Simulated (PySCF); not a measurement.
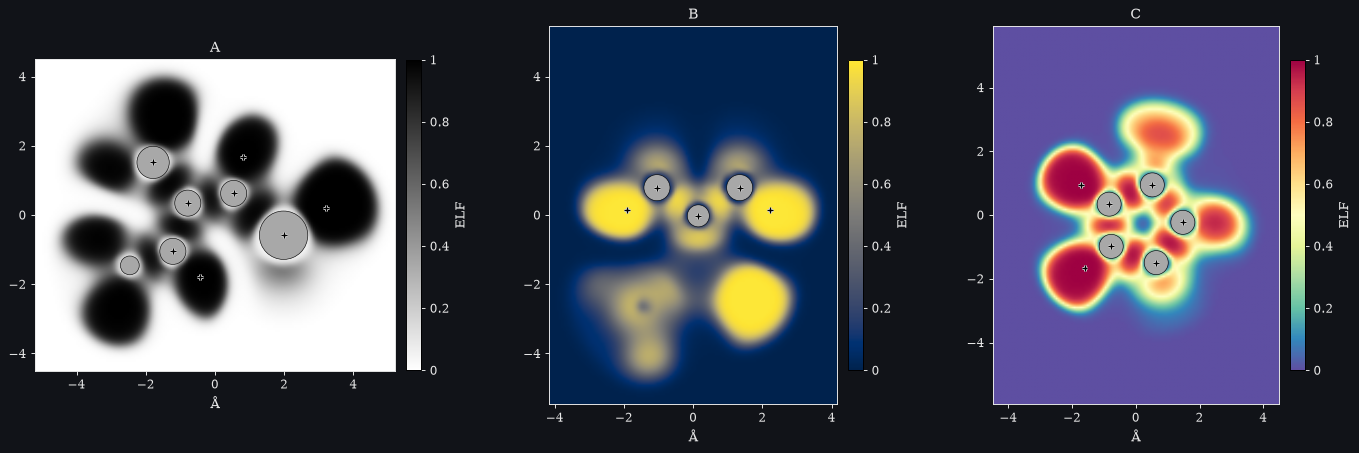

The ELF of 3 systems, each on a plane through atoms (crosses mark nuclei in the plane; grey discs cover the cores).

These are results of CAM-B3LYP/def2-SVPD, SCF density, gas phase in PySCF, not measurements.

System 1: C3H11GeN (SMILES [CH3][GeH2][N](C)C), the plane of atoms N3, C5 and H15. Geometry: GFN2-xTB.

```yaml
atoms:
  - { symbol: C, position_ang: [2.3366, -0.5771, 0.4034] }
  - { symbol: Ge, position_ang: [0.9671, 0.6276, -0.3313] }
  - { symbol: N, position_ang: [-0.6504, 0.2180, 0.4294] }
  - { symbol: C, position_ang: [-1.0947, -1.1564, 0.4950] }
  - { symbol: C, position_ang: [-1.7612, 1.1240, 0.2381] }
  - { symbol: H, position_ang: [3.3296, -0.2030, 0.1695] }
  - { symbol: H, position_ang: [2.2540, -1.5801, -0.0073] }
  - { symbol: H, position_ang: [2.2419, -0.6390, 1.4843] }
  - { symbol: H, position_ang: [0.9938, 0.5958, -1.8565] }
  - { symbol: H, position_ang: [1.1788, 2.0640, 0.0664] }
  - { symbol: H, position_ang: [-1.6173, -1.4769, -0.4166] }
  - { symbol: H, position_ang: [-0.2379, -1.8092, 0.6520] }
  - { symbol: H, position_ang: [-1.7835, -1.2788, 1.3366] }
  - { symbol: H, position_ang: [-2.3033, 0.9366, -0.6983] }
  - { symbol: H, position_ang: [-1.3926, 2.1489, 0.2262] }
  - { symbol: H, position_ang: [-2.4685, 1.0146, 1.0651] }
```

System 2: C4H9BSi (SMILES B/C(C=C)=C/[SiH3]), the plane of atoms C3, C2 and C5. Geometry: GFN2-xTB.

```yaml
atoms:
  - { symbol: B, position_ang: [-1.8722, -0.9003, -0.8785] }
  - { symbol: C, position_ang: [-0.5021, -0.3130, -0.4477] }
  - { symbol: C, position_ang: [-0.1888, 1.1065, -0.5757] }
  - { symbol: C, position_ang: [-0.8465, 1.9575, -1.3544] }
  - { symbol: C, position_ang: [0.3800, -1.1299, 0.1769] }
  - { symbol: Si, position_ang: [2.0020, -0.6644, 1.0140] }
  - { symbol: H, position_ang: [-2.8482, -0.2601, -0.8002] }
  - { symbol: H, position_ang: [-1.9451, -2.0189, -1.2128] }
  - { symbol: H, position_ang: [0.6665, 1.4563, -0.0087] }
  - { symbol: H, position_ang: [-1.6890, 1.6465, -1.9492] }
  - { symbol: H, position_ang: [-0.5629, 2.9941, -1.4294] }
  - { symbol: H, position_ang: [0.1173, -2.1810, 0.2232] }
  - { symbol: H, position_ang: [2.5939, -1.8966, 1.5401] }
  - { symbol: H, position_ang: [2.9287, -0.0565, 0.0537] }
  - { symbol: H, position_ang: [1.7619, 0.2678, 2.1210] }
```

System 3: C6H10OSi, the plane of atoms C3, C4 and H12. Geometry: GFN2-xTB.

```csv
atom,x (Å),y (Å),z (Å)
Si,2.6537,0.7645,0.2207
O,1.4281,0.1208,1.0644
C,0.1035,-0.0268,0.7324
C,-0.7198,1.1595,0.3921
C,-1.6294,0.8661,-0.5278
C,-1.5388,-0.5592,-0.9970
C,-0.4252,-1.1414,-0.1493
C,-0.6618,-1.1733,1.3358
H,2.4779,2.2064,0.0277
H,2.7840,0.1440,-1.1007
H,3.7449,0.4351,1.1233
H,-0.5540,2.1112,0.8635
H,-2.3735,1.5381,-0.9190
H,-2.4849,-1.0846,-0.8455
H,-1.3034,-0.6039,-2.0632
H,0.2351,-1.8766,-0.5828
H,-1.6571,-0.9878,1.7113
H,-0.0881,-1.8858,1.9080
```

Question: Which map belongs to which system?

Answer: Panel A is system 2, C4H9BSi: the plane holds B, C, Si and H. C–C (1.35 Å): the ELF peaks at about 0.95 between the atoms, as expected for localised, covalent bonding. Panel B is system 1, C3H11GeN: the plane holds N, C and H. C–N (1.45 Å): the ELF peaks at about 0.95 between the atoms: a shared electron pair. Panel C is system 3, C6H10OSi: the plane holds C and H. C–C (1.33 Å): the ELF peaks at about 0.90 between the atoms: a short, multiple covalent bond.

Timing: 3 timed runs behind this (TDDFT CAM-B3LYP/def2-SVPD; inputs of 15 to 18 atoms) took 44 to 81 s of wall time each, on one thread of Arm Neoverse V1 or Arm Neoverse V2. The hosts were shared with other jobs.
